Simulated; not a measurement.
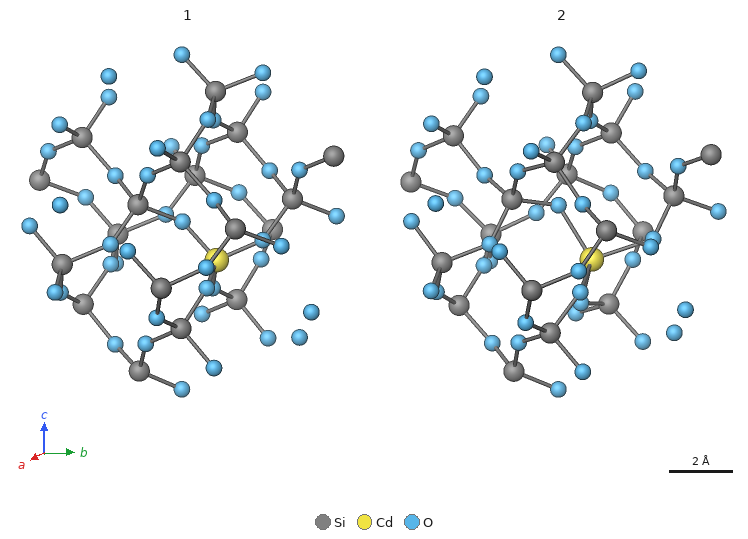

Two geometries of a defect cell of composition Si$_{23}$CdO$_{48}$ (cell charge +1), drawn at one scale. One is the start of a relaxation, the other its converged end. The picture is a ball-and-stick view of the atoms within 5.8 Å of the atom that moves most (axes of the cell of the calculation (origin shifted)), seen slightly off an axis.

These are results of DFT, PBEsol, PAW, plane waves, not measurements. Set-up: plane-wave cutoff 420 eV; k-point mesh 1 × 1 × 1; mesh shifted by (0.25, 0.25, 0.25); collinear spin; atoms relaxed in a fixed cell; force threshold 0.03 eV/Å; at most 80 steps.

Which geometry has the lower energy?

Structure 2 is the relaxed one. An O atom moves most: 0.53 Å along [−1 0 2]. Largest moves by element: O 0.53 Å, Si 0.30 Å, Cd 0.06 Å. The cell doesn't change. Among the contacts that change: Cd–O 1.608 → 2.068 Å, Cd–O 1.618 → 2.043 Å, Cd–O 1.647 → 2.041 Å, O–Si 1.552 → 1.631 Å. Among the angles between lasting bonds that change: Si–O–Cd 143.2° → 121.7°, Si–O–Cd 141.8° → 121.3°, Si–O–Cd 143.6° → 128.1°. Over 8 geometry steps the energy falls by 11.873 eV per cell of the calculation. The largest force component goes from 16 to 0.029 eV/Å. The program noted that the starting moments weren't kept.

Limits of the set-up: the cell is charged, on a uniform background, and energies carry no finite-size correction.

Timing: the PBEsol relaxation behind this (72 atoms in its input) took 18 s (wall time) on one NVIDIA GB300 GPU, with 8 threads of Arm Neoverse V2. Launch command: `dft run in.yaml --threads 8 --pin off --max-ram 118750MiB --runs-dir r --events-out ev --progress --plain --backend cuda --devices 0,`. The host was shared, so the time is rough. The program was a development build.
